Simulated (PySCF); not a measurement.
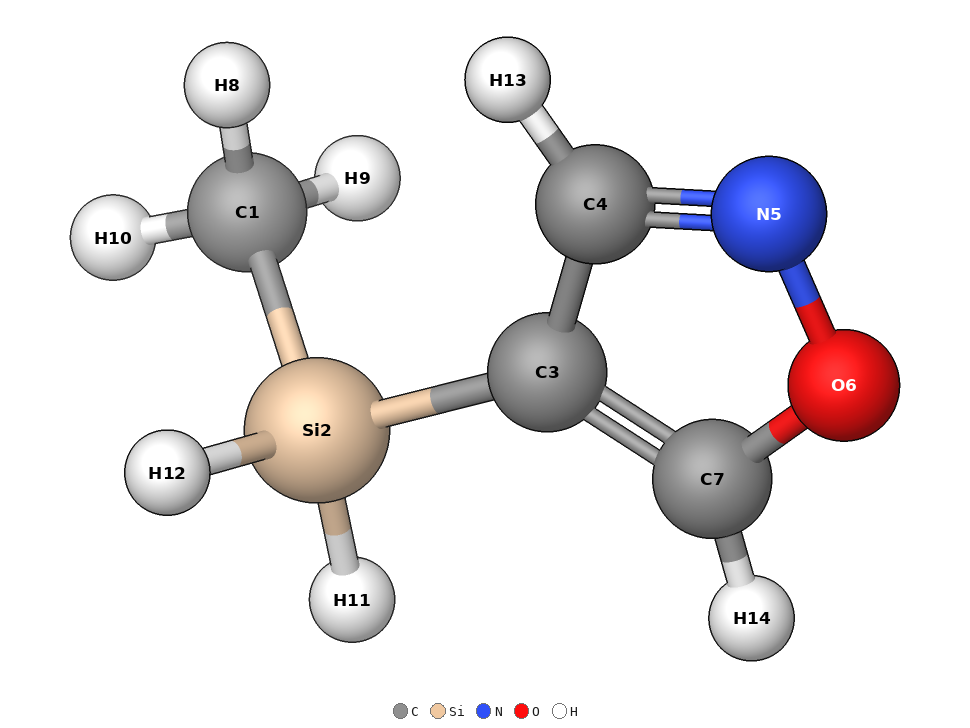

Computed geometry: GFN2-xTB optimisation. No frequency run is at hand to confirm it as a minimum. Properties computed with B3LYP/pcJ-1 indirect spin-spin coupling, non-relativistic, gas phase (PySCF 2.14.0). Isotopes: 13C, 1H, 15N, 17O, 29Si.

Give the spin–spin coupling constants of these pairs, with the number of bonds between them: Si2/H12, Si2/C7, Si2/H9, Si2/H10, C3/N5, N5/H13, N5/C7, Si2/O6, Si2/H14.

| pair | bonds apart | J (Hz) |
| --- | --- | --- |
| Si2, H12 | 1 | −218.3 |
| Si2, C7 | 2 | −9.6 |
| Si2, H9 | 2 | 6.2 |
| Si2, H10 | 2 | 4.9 |
| C3, N5 | 2 | 1.7 |
| N5, H13 | 2 | −17.0 |
| N5, C7 | 2 | 1.9 |
| Si2, O6 | 3 | 1.9 |
| Si2, H14 | 3 | −1.7 |

The geometry is semi-empirical. Around Si such bond lengths and angles can be off by a tenth of an ångström or more and by several degrees, and values that hang on the shape move with them.

Timing: the B3LYP/pcJ-1 indirect spin-spin coupling run behind this (14 atoms in its input) took 89 s of wall time on one thread of Intel Xeon Platinum 8259CL, with a peak memory of 1 GiB. The host was shared, so the time is rough.
